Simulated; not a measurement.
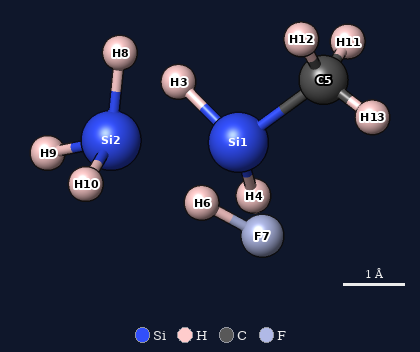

Fig. 1: The structure as given in the input (ball-and-stick view, seen at a tilt; atoms are numbered from 1 in the order of the input).

Molecular dynamics of CH9FSi2 (part 1 of 5)

The run: molecular dynamics of CH9FSi2. Method and program: RKS PBE0/def2-SVP.

It belongs to a series of runs on one base structure; here: dynamics from the highest image of the converged band. Figures and captions count atoms from 1; the log counts them from 0 in places.

Input file:
```yaml
crystal:
  periodic: [false, false, false]
  atoms:
    - { symbol: Si, position_ang: [0.152796, -0.874747, 0.198136] }
    - { symbol: Si, position_ang: [-0.490885, 1.470404, 1.159088] }
    - { symbol: H, position_ang: [-1.298834, -0.917939, 0.634375] }
    - { symbol: H, position_ang: [0.737968, -2.025314, 0.940135] }
    - { symbol: C, position_ang: [0.101666, -0.935856, -1.667502] }
    - { symbol: H, position_ang: [1.060358, 0.672808, 0.628741] }
    - { symbol: F, position_ang: [1.928213, -0.036418, 0.270514] }
    - { symbol: H, position_ang: [-1.573983, 1.687613, 0.154672] }
    - { symbol: H, position_ang: [-1.06144, 1.032206, 2.465783] }
    - { symbol: H, position_ang: [0.226545, 2.774101, 1.367304] }
    - { symbol: H, position_ang: [-0.442291, -1.838687, -1.987452] }
    - { symbol: H, position_ang: [-0.447701, -0.064565, -2.056118] }
    - { symbol: H, position_ang: [1.107587, -0.943608, -2.107575] }
basis:
  gaussian: { orbitals: def2-SVP }
hamiltonian:
  xc: pbe0
md:
  timestep: 0.5
  n_steps: 200
  ensemble: nve
  temperature: 100.0
  initial_velocities: maxwell_boltzmann
  seed: 5644
```

Machine: 2 threads of Intel Xeon (Sapphire Rapids), 16 GiB of memory available, shared host.

Run as:
```bash
dft run input.yaml --threads 2 --pin off --max-ram 3072MiB --backend cpu --events-out ev --progress --plain --runs-dir out
```

Output:
```
Engine: dft, x86_64-unknown-linux-gnu
Functional definition: PBE0
  parameter a = 0.25
  parameter kappa = 0.804
  parameter beta = 0.06672455060314922
  exchange = (1 - a)*pbe_x(kappa = kappa, mu = beta*pi^2/3) + a*exact_x
  correlation = pbe_c(beta = beta)
1150 factors; integrals over basis functions are off by at most 4.1e-4 eV
mean field evaluation 1: about -19631.1549 eV, gradient 4.5e1 eV
mean field evaluation 2: about -19628.7094 eV, gradient 5.7e1 eV
mean field evaluation 4: about -19635.5603 eV, gradient 2.6e0 eV
mean field evaluation 8: about -19635.5802 eV, gradient 6.7e-2 eV
mean field evaluation 16: about -19635.5802 eV, gradient 2.9e-5 eV
mean field -19635.58024748 eV, -721.5942646206 hartree, gradient 2.9e-5 eV, S^2 0.000000; 0 other end points of the search recorded, 0 dependent functions left out
the calculation of the forces begins
reference -19635.58027672 eV, -721.5942656950 hartree; 26, 26 occupied and 83, 83 virtual orbitals, 1150 factors
md step     0: t =     0.00 fs  T =   100.0 K  F+E_penalty+E_count = -19635.58024748 eV  E_kin = 0.142186 eV  conserved = -19635.43806148 eV  (25 SCF iters)
these checks for a lower state are left out or cut short: starts, cluster_reference, orbital_swaps, neighbouring_geometries, increment
1150 factors; integrals over basis functions are off by at most 4.1e-4 eV
mean field -19635.57841196 eV, -721.5941971665 hartree, gradient 7.0e-5 eV, S^2 0.000000; 0 other end points of the search recorded, 0 dependent functions left out
the calculation of the forces begins
reference -19635.57844120 eV, -721.5941982409 hartree; 26, 26 occupied and 83, 83 virtual orbitals, 1150 factors
md step     1: t =     0.50 fs  T =    98.7 K  F+E_penalty+E_count = -19635.57841196 eV  E_kin = 0.140360 eV  conserved = -19635.43805185 eV  (25 SCF iters)
[... from here on the SCF iterations and repeated set-up lines of each step are left out, up to the last step ...]
md step     2: t =     1.00 fs  T =    94.5 K  F+E_penalty+E_count = -19635.57243081 eV  E_kin = 0.134431 eV  conserved = -19635.43799988 eV  (24 SCF iters)
md step     3: t =     1.50 fs  T =    88.1 K  F+E_penalty+E_count = -19635.56315361 eV  E_kin = 0.125234 eV  conserved = -19635.43792004 eV  (24 SCF iters)
md step     4: t =     2.00 fs  T =    80.2 K  F+E_penalty+E_count = -19635.55187227 eV  E_kin = 0.114040 eV  conserved = -19635.43783216 eV  (24 SCF iters)
md step     5: t =     2.50 fs  T =    71.9 K  F+E_penalty+E_count = -19635.54000140 eV  E_kin = 0.102245 eV  conserved = -19635.43775682 eV  (25 SCF iters)
md step     6: t =     3.00 fs  T =    64.0 K  F+E_penalty+E_count = -19635.52875559 eV  E_kin = 0.091048 eV  conserved = -19635.43770746 eV  (25 SCF iters)
md step     7: t =     3.50 fs  T =    57.1 K  F+E_penalty+E_count = -19635.51893615 eV  E_kin = 0.081249 eV  conserved = -19635.43768735 eV  (23 SCF iters)
md step     8: t =     4.00 fs  T =    51.5 K  F+E_penalty+E_count = -19635.51088419 eV  E_kin = 0.073195 eV  conserved = -19635.43768887 eV  (23 SCF iters)
md step     9: t =     4.50 fs  T =    47.0 K  F+E_penalty+E_count = -19635.50459408 eV  E_kin = 0.066895 eV  conserved = -19635.43769935 eV  (23 SCF iters)
md step    10: t =     5.00 fs  T =    43.7 K  F+E_penalty+E_count = -19635.49991200 eV  E_kin = 0.062206 eV  conserved = -19635.43770643 eV  (22 SCF iters)
md step    11: t =     5.50 fs  T =    41.5 K  F+E_penalty+E_count = -19635.49672910 eV  E_kin = 0.059026 eV  conserved = -19635.43770311 eV  (22 SCF iters)
md step    12: t =     6.00 fs  T =    40.4 K  F+E_penalty+E_count = -19635.49509248 eV  E_kin = 0.057402 eV  conserved = -19635.43769024 eV  (22 SCF iters)
md step    13: t =     6.50 fs  T =    40.5 K  F+E_penalty+E_count = -19635.49519760 eV  E_kin = 0.057523 eV  conserved = -19635.43767508 eV  (23 SCF iters)
md step    14: t =     7.00 fs  T =    41.9 K  F+E_penalty+E_count = -19635.49727392 eV  E_kin = 0.059605 eV  conserved = -19635.43766884 eV  (23 SCF iters)
md step    15: t =     7.50 fs  T =    44.8 K  F+E_penalty+E_count = -19635.50140774 eV  E_kin = 0.063725 eV  conserved = -19635.43768244 eV  (23 SCF iters)
md step    16: t =     8.00 fs  T =    49.0 K  F+E_penalty+E_count = -19635.50737117 eV  E_kin = 0.069650 eV  conserved = -19635.43772141 eV  (23 SCF iters)
md step    17: t =     8.50 fs  T =    54.0 K  F+E_penalty+E_count = -19635.51453201 eV  E_kin = 0.076748 eV  conserved = -19635.43778404 eV  (23 SCF iters)
md step    18: t =     9.00 fs  T =    59.1 K  F+E_penalty+E_count = -19635.52188856 eV  E_kin = 0.084030 eV  conserved = -19635.43785841 eV  (25 SCF iters)
md step    19: t =     9.50 fs  T =    63.5 K  F+E_penalty+E_count = -19635.52824569 eV  E_kin = 0.090317 eV  conserved = -19635.43792836 eV  (25 SCF iters)
md step    20: t =    10.00 fs  T =    66.5 K  F+E_penalty+E_count = -19635.53247702 eV  E_kin = 0.094501 eV  conserved = -19635.43797648 eV  (26 SCF iters)
md step    21: t =    10.50 fs  T =    67.4 K  F+E_penalty+E_count = -19635.53380119 eV  E_kin = 0.095811 eV  conserved = -19635.43798976 eV  (25 SCF iters)
md step    22: t =    11.00 fs  T =    66.1 K  F+E_penalty+E_count = -19635.53198367 eV  E_kin = 0.094019 eV  conserved = -19635.43796472 eV  (24 SCF iters)
md step    23: t =    11.50 fs  T =    62.9 K  F+E_penalty+E_count = -19635.52739494 eV  E_kin = 0.089487 eV  conserved = -19635.43790824 eV  (26 SCF iters)
md step    24: t =    12.00 fs  T =    58.4 K  F+E_penalty+E_count = -19635.52090303 eV  E_kin = 0.083066 eV  conserved = -19635.43783654 eV  (26 SCF iters)
md step    25: t =    12.50 fs  T =    53.3 K  F+E_penalty+E_count = -19635.51362403 eV  E_kin = 0.075855 eV  conserved = -19635.43776871 eV  (23 SCF iters)
md step    26: t =    13.00 fs  T =    48.5 K  F+E_penalty+E_count = -19635.50661289 eV  E_kin = 0.068890 eV  conserved = -19635.43772250 eV  (23 SCF iters)
md step    27: t =    13.50 fs  T =    44.2 K  F+E_penalty+E_count = -19635.50059055 eV  E_kin = 0.062884 eV  conserved = -19635.43770658 eV  (24 SCF iters)
md step    28: t =    14.00 fs  T =    40.9 K  F+E_penalty+E_count = -19635.49580839 eV  E_kin = 0.058090 eV  conserved = -19635.43771798 eV  (23 SCF iters)
md step    29: t =    14.50 fs  T =    38.2 K  F+E_penalty+E_count = -19635.49209157 eV  E_kin = 0.054347 eV  conserved = -19635.43774414 eV  (23 SCF iters)
md step    30: t =    15.00 fs  T =    36.1 K  F+E_penalty+E_count = -19635.48903348 eV  E_kin = 0.051266 eV  conserved = -19635.43776768 eV  (23 SCF iters)
md step    31: t =    15.50 fs  T =    34.1 K  F+E_penalty+E_count = -19635.48626065 eV  E_kin = 0.048486 eV  conserved = -19635.43777483 eV  (23 SCF iters)
md step    32: t =    16.00 fs  T =    32.3 K  F+E_penalty+E_count = -19635.48365805 eV  E_kin = 0.045900 eV  conserved = -19635.43775828 eV  (23 SCF iters)
md step    33: t =    16.50 fs  T =    30.8 K  F+E_penalty+E_count = -19635.48148157 eV  E_kin = 0.043761 eV  conserved = -19635.43772054 eV  (23 SCF iters)
md step    34: t =    17.00 fs  T =    30.0 K  F+E_penalty+E_count = -19635.48031752 eV  E_kin = 0.042644 eV  conserved = -19635.43767309 eV  (23 SCF iters)
md step    35: t =    17.50 fs  T =    30.4 K  F+E_penalty+E_count = -19635.48090482 eV  E_kin = 0.043273 eV  conserved = -19635.43763189 eV  (23 SCF iters)
md step    36: t =    18.00 fs  T =    32.5 K  F+E_penalty+E_count = -19635.48387984 eV  E_kin = 0.046266 eV  conserved = -19635.43761431 eV  (24 SCF iters)
md step    37: t =    18.50 fs  T =    36.5 K  F+E_penalty+E_count = -19635.48951738 eV  E_kin = 0.051886 eV  conserved = -19635.43763102 eV  (23 SCF iters)
md step    38: t =    19.00 fs  T =    42.1 K  F+E_penalty+E_count = -19635.49755934 eV  E_kin = 0.059876 eV  conserved = -19635.43768353 eV  (23 SCF iters)
md step    39: t =    19.50 fs  T =    48.8 K  F+E_penalty+E_count = -19635.50718649 eV  E_kin = 0.069422 eV  conserved = -19635.43776481 eV  (26 SCF iters)
md step    40: t =    20.00 fs  T =    55.8 K  F+E_penalty+E_count = -19635.51714327 eV  E_kin = 0.079285 eV  conserved = -19635.43785852 eV  (24 SCF iters)
md step    41: t =    20.50 fs  T =    61.9 K  F+E_penalty+E_count = -19635.52599113 eV  E_kin = 0.088046 eV  conserved = -19635.43794519 eV  (25 SCF iters)
md step    42: t =    21.00 fs  T =    66.4 K  F+E_penalty+E_count = -19635.53241479 eV  E_kin = 0.094408 eV  conserved = -19635.43800729 eV  (26 SCF iters)
md step    43: t =    21.50 fs  T =    68.5 K  F+E_penalty+E_count = -19635.53550074 eV  E_kin = 0.097468 eV  conserved = -19635.43803315 eV  (24 SCF iters)
md step    44: t =    22.00 fs  T =    68.1 K  F+E_penalty+E_count = -19635.53491884 eV  E_kin = 0.096899 eV  conserved = -19635.43802019 eV  (24 SCF iters)
md step    45: t =    22.50 fs  T =    65.4 K  F+E_penalty+E_count = -19635.53096356 eV  E_kin = 0.092989 eV  conserved = -19635.43797460 eV  (25 SCF iters)
md step    46: t =    23.00 fs  T =    60.9 K  F+E_penalty+E_count = -19635.52445451 eV  E_kin = 0.086547 eV  conserved = -19635.43790795 eV  (25 SCF iters)
md step    47: t =    23.50 fs  T =    55.4 K  F+E_penalty+E_count = -19635.51654025 eV  E_kin = 0.078705 eV  conserved = -19635.43783477 eV  (25 SCF iters)
md step    48: t =    24.00 fs  T =    49.7 K  F+E_penalty+E_count = -19635.50846845 eV  E_kin = 0.070702 eV  conserved = -19635.43776644 eV  (25 SCF iters)
md step    49: t =    24.50 fs  T =    44.8 K  F+E_penalty+E_count = -19635.50139731 eV  E_kin = 0.063687 eV  conserved = -19635.43770983 eV  (25 SCF iters)
md step    50: t =    25.00 fs  T =    41.2 K  F+E_penalty+E_count = -19635.49628098 eV  E_kin = 0.058613 eV  conserved = -19635.43766778 eV  (24 SCF iters)
md step    51: t =    25.50 fs  T =    39.5 K  F+E_penalty+E_count = -19635.49382242 eV  E_kin = 0.056181 eV  conserved = -19635.43764171 eV  (23 SCF iters)
md step    52: t =    26.00 fs  T =    40.0 K  F+E_penalty+E_count = -19635.49445763 eV  E_kin = 0.056826 eV  conserved = -19635.43763169 eV  (23 SCF iters)
md step    53: t =    26.50 fs  T =    42.7 K  F+E_penalty+E_count = -19635.49835060 eV  E_kin = 0.060712 eV  conserved = -19635.43763877 eV  (22 SCF iters)
md step    54: t =    27.00 fs  T =    47.6 K  F+E_penalty+E_count = -19635.50538930 eV  E_kin = 0.067727 eV  conserved = -19635.43766214 eV  (23 SCF iters)
md step    55: t =    27.50 fs  T =    54.5 K  F+E_penalty+E_count = -19635.51520197 eV  E_kin = 0.077503 eV  conserved = -19635.43769919 eV  (23 SCF iters)
md step    56: t =    28.00 fs  T =    62.9 K  F+E_penalty+E_count = -19635.52719506 eV  E_kin = 0.089449 eV  conserved = -19635.43774600 eV  (23 SCF iters)
md step    57: t =    28.50 fs  T =    72.3 K  F+E_penalty+E_count = -19635.54060593 eV  E_kin = 0.102806 eV  conserved = -19635.43779972 eV  (25 SCF iters)
md step    58: t =    29.00 fs  T =    82.1 K  F+E_penalty+E_count = -19635.55455656 eV  E_kin = 0.116701 eV  conserved = -19635.43785591 eV  (26 SCF iters)
md step    59: t =    29.50 fs  T =    91.6 K  F+E_penalty+E_count = -19635.56812445 eV  E_kin = 0.130216 eV  conserved = -19635.43790819 eV  (26 SCF iters)
md step    60: t =    30.00 fs  T =   100.2 K  F+E_penalty+E_count = -19635.58044752 eV  E_kin = 0.142500 eV  conserved = -19635.43794740 eV  (26 SCF iters)
md step    61: t =    30.50 fs  T =   107.5 K  F+E_penalty+E_count = -19635.59087465 eV  E_kin = 0.152912 eV  conserved = -19635.43796246 eV  (26 SCF iters)
md step    62: t =    31.00 fs  T =   113.4 K  F+E_penalty+E_count = -19635.59914439 eV  E_kin = 0.161201 eV  conserved = -19635.43794336 eV  (25 SCF iters)
md step    63: t =    31.50 fs  T =   117.9 K  F+E_penalty+E_count = -19635.60554468 eV  E_kin = 0.167660 eV  conserved = -19635.43788459 eV  (26 SCF iters)
md step    64: t =    32.00 fs  T =   121.8 K  F+E_penalty+E_count = -19635.61099606 eV  E_kin = 0.173207 eV  conserved = -19635.43778904 eV  (25 SCF iters)
md step    65: t =    32.50 fs  T =   126.1 K  F+E_penalty+E_count = -19635.61700466 eV  E_kin = 0.179335 eV  conserved = -19635.43766918 eV  (24 SCF iters)
md step    66: t =    33.00 fs  T =   132.2 K  F+E_penalty+E_count = -19635.62545958 eV  E_kin = 0.187912 eV  conserved = -19635.43754709 eV  (26 SCF iters)
md step    67: t =    33.50 fs  T =   141.2 K  F+E_penalty+E_count = -19635.63827972 eV  E_kin = 0.200828 eV  conserved = -19635.43745213 eV  (26 SCF iters)
md step    68: t =    34.00 fs  T =   154.4 K  F+E_penalty+E_count = -19635.65695327 eV  E_kin = 0.219536 eV  conserved = -19635.43741689 eV  (24 SCF iters)
md step    69: t =    34.50 fs  T =   172.0 K  F+E_penalty+E_count = -19635.68204202 eV  E_kin = 0.244570 eV  conserved = -19635.43747160 eV  (25 SCF iters)
md step    70: t =    35.00 fs  T =   193.5 K  F+E_penalty+E_count = -19635.71273754 eV  E_kin = 0.275099 eV  conserved = -19635.43763897 eV  (24 SCF iters)
md step    71: t =    35.50 fs  T =   217.1 K  F+E_penalty+E_count = -19635.74656293 eV  E_kin = 0.308638 eV  conserved = -19635.43792535 eV  (25 SCF iters)
md step    72: t =    36.00 fs  T =   239.9 K  F+E_penalty+E_count = -19635.77936450 eV  E_kin = 0.341062 eV  conserved = -19635.43830264 eV  (25 SCF iters)
md step    73: t =    36.50 fs  T =   258.2 K  F+E_penalty+E_count = -19635.80586814 eV  E_kin = 0.367190 eV  conserved = -19635.43867824 eV  (24 SCF iters)
md step    74: t =    37.00 fs  T =   268.9 K  F+E_penalty+E_count = -19635.82121200 eV  E_kin = 0.382339 eV  conserved = -19635.43887285 eV  (24 SCF iters)
md step    75: t =    37.50 fs  T =   270.8 K  F+E_penalty+E_count = -19635.82366088 eV  E_kin = 0.384990 eV  conserved = -19635.43867087 eV  (24 SCF iters)
md step    76: t =    38.00 fs  T =   267.0 K  F+E_penalty+E_count = -19635.81758271 eV  E_kin = 0.379575 eV  conserved = -19635.43800779 eV  (24 SCF iters)
md step    77: t =    38.50 fs  T =   265.0 K  F+E_penalty+E_count = -19635.81391616 eV  E_kin = 0.376724 eV  conserved = -19635.43719219 eV  (24 SCF iters)
md step    78: t =    39.00 fs  T =   273.2 K  F+E_penalty+E_count = -19635.82523845 eV  E_kin = 0.388421 eV  conserved = -19635.43681721 eV  (24 SCF iters)
md step    79: t =    39.50 fs  T =   295.3 K  F+E_penalty+E_count = -19635.85713561 eV  E_kin = 0.419907 eV  conserved = -19635.43722896 eV  (24 SCF iters)
md step    80: t =    40.00 fs  T =   327.2 K  F+E_penalty+E_count = -19635.90338779 eV  E_kin = 0.465256 eV  conserved = -19635.43813215 eV  (24 SCF iters)
md step    81: t =    40.50 fs  T =   359.6 K  F+E_penalty+E_count = -19635.95024277 eV  E_kin = 0.511342 eV  conserved = -19635.43890085 eV  (24 SCF iters)
md step    82: t =    41.00 fs  T =   384.3 K  F+E_penalty+E_count = -19635.98557345 eV  E_kin = 0.546424 eV  conserved = -19635.43914980 eV  (24 SCF iters)
md step    83: t =    41.50 fs  T =   398.1 K  F+E_penalty+E_count = -19636.00489632 eV  E_kin = 0.565994 eV  conserved = -19635.43890207 eV  (24 SCF iters)
md step    84: t =    42.00 fs  T =   403.0 K  F+E_penalty+E_count = -19636.01145761 eV  E_kin = 0.573070 eV  conserved = -19635.43838727 eV  (24 SCF iters)
md step    85: t =    42.50 fs  T =   404.5 K  F+E_penalty+E_count = -19636.01296007 eV  E_kin = 0.575129 eV  conserved = -19635.43783117 eV  (25 SCF iters)
md step    86: t =    43.00 fs  T =   408.4 K  F+E_penalty+E_count = -19636.01804411 eV  E_kin = 0.580662 eV  conserved = -19635.43738249 eV  (24 SCF iters)
md step    87: t =    43.50 fs  T =   419.6 K  F+E_penalty+E_count = -19636.03379933 eV  E_kin = 0.596667 eV  conserved = -19635.43713196 eV  (24 SCF iters)
md step    88: t =    44.00 fs  T =   441.0 K  F+E_penalty+E_count = -19636.06420069 eV  E_kin = 0.627059 eV  conserved = -19635.43714146 eV  (24 SCF iters)
md step    89: t =    44.50 fs  T =   472.4 K  F+E_penalty+E_count = -19636.10907113 eV  E_kin = 0.671616 eV  conserved = -19635.43745517 eV  (25 SCF iters)
md step    90: t =    45.00 fs  T =   510.2 K  F+E_penalty+E_count = -19636.16347070 eV  E_kin = 0.725403 eV  conserved = -19635.43806740 eV  (24 SCF iters)
md step    91: t =    45.50 fs  T =   548.0 K  F+E_penalty+E_count = -19636.21800670 eV  E_kin = 0.779156 eV  conserved = -19635.43885071 eV  (24 SCF iters)
md step    92: t =    46.00 fs  T =   577.9 K  F+E_penalty+E_count = -19636.26111511 eV  E_kin = 0.821637 eV  conserved = -19635.43947828 eV  (24 SCF iters)
md step    93: t =    46.50 fs  T =   594.1 K  F+E_penalty+E_count = -19636.28425922 eV  E_kin = 0.844787 eV  conserved = -19635.43947260 eV  (24 SCF iters)
md step    94: t =    47.00 fs  T =   598.0 K  F+E_penalty+E_count = -19636.28889851 eV  E_kin = 0.850334 eV  conserved = -19635.43856440 eV  (24 SCF iters)
md step    95: t =    47.50 fs  T =   599.5 K  F+E_penalty+E_count = -19636.28969232 eV  E_kin = 0.852462 eV  conserved = -19635.43723025 eV  (24 SCF iters)
md step    96: t =    48.00 fs  T =   612.0 K  F+E_penalty+E_count = -19636.30676578 eV  E_kin = 0.870167 eV  conserved = -19635.43659869 eV  (24 SCF iters)
md step    97: t =    48.50 fs  T =   641.5 K  F+E_penalty+E_count = -19636.34941704 eV  E_kin = 0.912124 eV  conserved = -19635.43729332 eV  (24 SCF iters)
md step    98: t =    49.00 fs  T =   681.3 K  F+E_penalty+E_count = -19636.40743343 eV  E_kin = 0.968782 eV  conserved = -19635.43865132 eV  (24 SCF iters)
md step    99: t =    49.50 fs  T =   718.0 K  F+E_penalty+E_count = -19636.46039497 eV  E_kin = 1.020835 eV  conserved = -19635.43955995 eV  (24 SCF iters)
md step   100: t =    50.00 fs  T =   741.5 K  F+E_penalty+E_count = -19636.49382750 eV  E_kin = 1.054252 eV  conserved = -19635.43957525 eV  (24 SCF iters)
md step   101: t =    50.50 fs  T =   750.8 K  F+E_penalty+E_count = -19636.50648298 eV  E_kin = 1.067514 eV  conserved = -19635.43896906 eV  (24 SCF iters)
md step   102: t =    51.00 fs  T =   751.7 K  F+E_penalty+E_count = -19636.50701963 eV  E_kin = 1.068820 eV  conserved = -19635.43819951 eV  (24 SCF iters)
md step   103: t =    51.50 fs  T =   752.3 K  F+E_penalty+E_count = -19636.50720656 eV  E_kin = 1.069623 eV  conserved = -19635.43758385 eV  (24 SCF iters)
md step   104: t =    52.00 fs  T =   759.2 K  F+E_penalty+E_count = -19636.51679302 eV  E_kin = 1.079529 eV  conserved = -19635.43726414 eV  (24 SCF iters)
md step   105: t =    52.50 fs  T =   776.2 K  F+E_penalty+E_count = -19636.54095624 eV  E_kin = 1.103670 eV  conserved = -19635.43728599 eV  (24 SCF iters)
md step   106: t =    53.00 fs  T =   803.0 K  F+E_penalty+E_count = -19636.57938636 eV  E_kin = 1.141732 eV  conserved = -19635.43765421 eV  (24 SCF iters)
md step   107: t =    53.50 fs  T =   835.5 K  F+E_penalty+E_count = -19636.62622461 eV  E_kin = 1.187896 eV  conserved = -19635.43832830 eV  (24 SCF iters)
md step   108: t =    54.00 fs  T =   866.3 K  F+E_penalty+E_count = -19636.67094035 eV  E_kin = 1.231789 eV  conserved = -19635.43915161 eV  (24 SCF iters)
md step   109: t =    54.50 fs  T =   887.1 K  F+E_penalty+E_count = -19636.70113175 eV  E_kin = 1.261365 eV  conserved = -19635.43976628 eV  (24 SCF iters)
md step   110: t =    55.00 fs  T =   892.2 K  F+E_penalty+E_count = -19636.70828370 eV  E_kin = 1.268620 eV  conserved = -19635.43966337 eV  (22 SCF iters)
```

Timing: the PBE0/def2-SVP dynamics run behind this (13 atoms in its input) took 6.4 min of wall time on 2 threads of Intel Xeon Platinum 8488C (Sapphire Rapids). The machine was shared with other jobs. The program was a development build.
